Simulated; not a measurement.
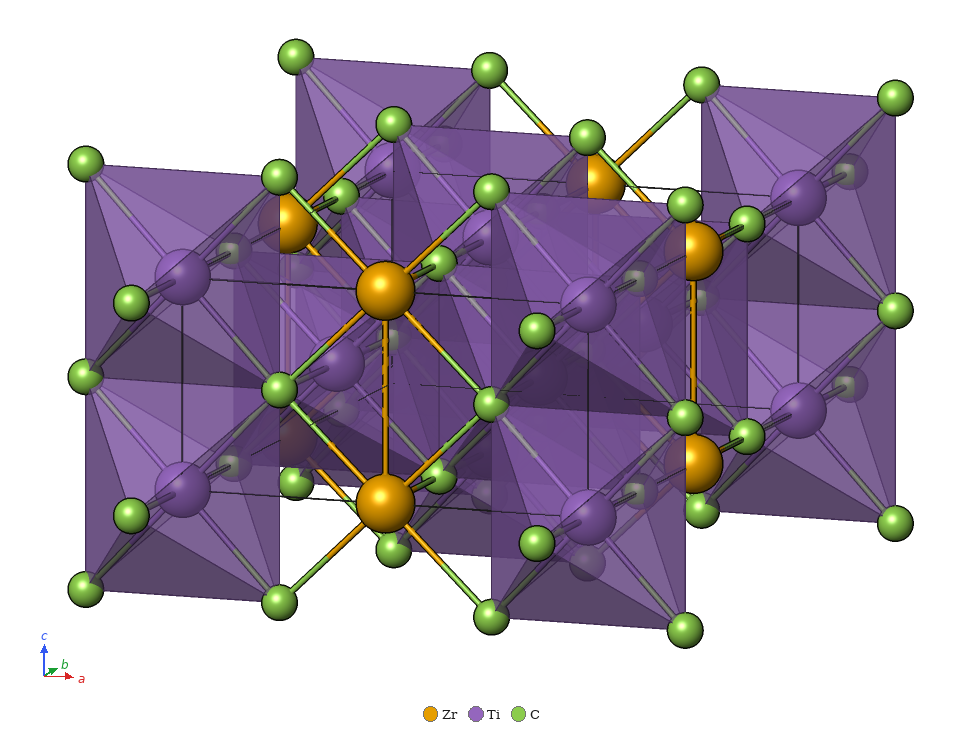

The crystal in a polyhedral representation, seen slightly off an axis. The lines enclose the conventional unit cell; boundary atoms appear with their images. A few atoms beyond the faces are included. Cell: a = 6.27 Å, b = 8.87 Å, c = 3.14 Å, α = 90.00°, β = 90.00°, γ = 90.00°.

Provenance: a structure type filled with these elements by a generator (whether the compound takes this form wasn't checked). Earlier steps of the study, as a rule a relaxation of our own, may have changed the cell and positions, so they can lie some per cent off the listed ones. A calculation with the program used it as input.

**State composition, symmetry and coordination.**

The structure is one of ZrTi3C4. Space group: Cmmm (No. 65). Lattice: base-centred orthorhombic. In the cell are 2 Zr, 6 Ti, 8 C, which makes 2 formula units. The polyhedra are TiC6 octahedra; they share corners and edges. Ti bonds to six C in an octahedral arrangement at about 2.2 Å. C takes two kinds of site: 4i with five Ti and one Zr in an octahedral arrangement (about 2.2 Å to Ti, 2.3 Å to Zr); 4h with four Ti and two Zr in an octahedral arrangement (about 2.2 Å to Ti, 2.3 Å to Zr). Not all metal-metal contacts are counted. The bonds build a three-dimensional framework.

Computational set-up: DFT r2SCAN, scalar-relativistic, plane waves, PAW, E_cut = 500 eV, k-points about 0.17 Å⁻¹ apart, Gaussian smearing of 0.1 eV, no spin polarisation.

**Classify it as metallic or gapped, with the value.**

A metal: bands cross the Fermi level.

**What net charge does each kind of atom have (Bader)?**

Zr +1.97 e; Ti +1.79 e; C -1.84 e.

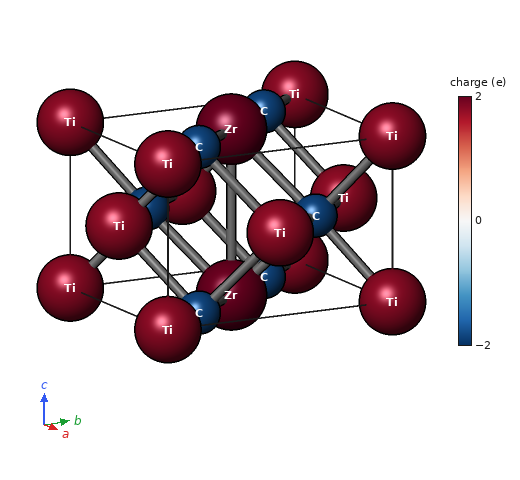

The atoms coloured by those charges. The run's cell of 8 atoms is drawn, so axes and origin can differ from the first picture.

**Is the structure in equilibrium?**

No. The largest force is 0.02 eV/Å. The pressure is -0.6 GPa, so the cell would contract.

Cost: the r2SCAN single point behind this (8 atoms in its input) needed 63 s (wall time) on 4 threads of Intel Xeon Platinum 8259CL (Skylake/Cascade Lake), with a peak memory of 1.4 GiB. The command was `dft run input.yaml --threads 4 --pin off --max-ram 8192MiB --backend cpu --events-out ev --progress --plain --runs-dir out`. The host was shared, so the time is rough. The program was a development build.
